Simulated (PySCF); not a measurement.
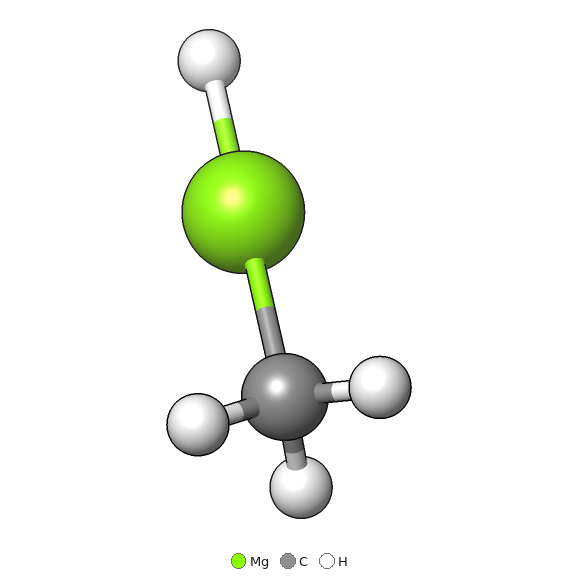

The geometry was computed by an optimisation with PBE0-D4/def2-TZVP. No frequency run is at hand to confirm it as a minimum. Method: CCSD(T)/CBS estimate, frozen core: MP2 correlation extrapolated from def2-TZVPP and def2-QZVPP, CCSD(T) minus MP2 from the smaller set (PySCF 2.14.0).

Computed properties:

The species is CH4Mg.
- T1 diagnostic: 0.008
